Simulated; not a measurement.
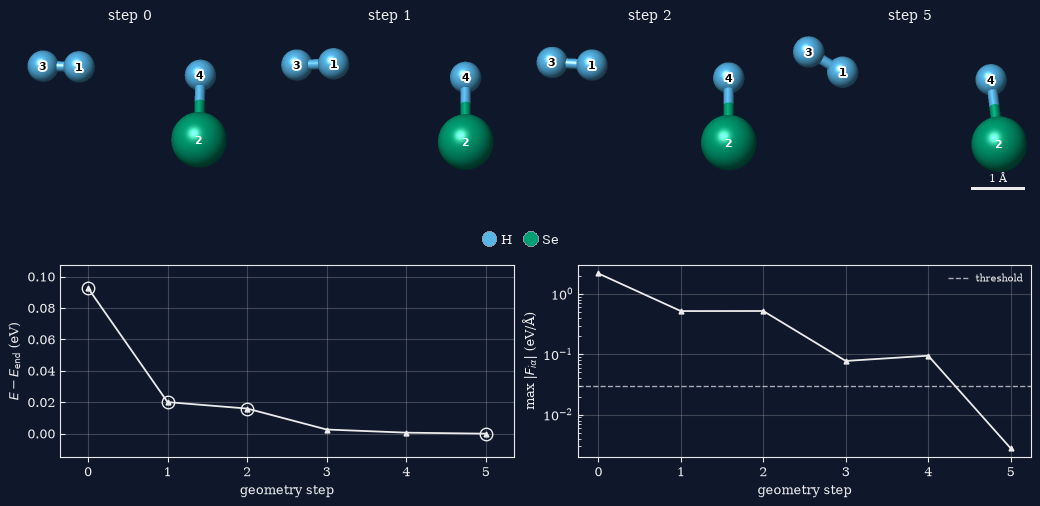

Frames of a relaxation of H3Se (multiplicity 2), marked on the history of the run. Style: ball-and-stick. Shown at a tilt.

The run was meant to prepare an end point of a later path (reaction) calculation, from a guessed geometry; whether the relaxed structure still is that end point isn't judged here.

The calculation used an electronic-structure code, UKS B3LYP/def2-SVP. (collinear spin; force threshold 0.03 eV/Å; at most 50 steps)

> What happens along the run?

The largest move after the best rigid fit is that of H3, 0.45 Å. By element the largest moves are H 0.45 Å, Se 0.41 Å. Near-neighbour distances that change, for instance: H1–H3 0.705 → 0.762 Å. After 5 geometry steps the energy has fallen by 0.093 eV. Largest force component: 2.2 eV/Å at the start, 0.0028 eV/Å at the end. The run took 17 s on 1 thread of Arm Neoverse V2, with other jobs on the host, peak memory 0.11 GiB. From step 0 to 1: H1 moves most (0.20 Å), energy −0.073 eV. From step 1 to 2: H3 moves most (0.14 Å), energy −0.004 eV. From step 2 to 5: H3 moves most (0.26 Å), energy −0.016 eV.

Limits of the set-up: the start holds two separate molecules, 2.8 Å apart at their closest, whose relative position is a soft coordinate and is computed without a dispersion correction.
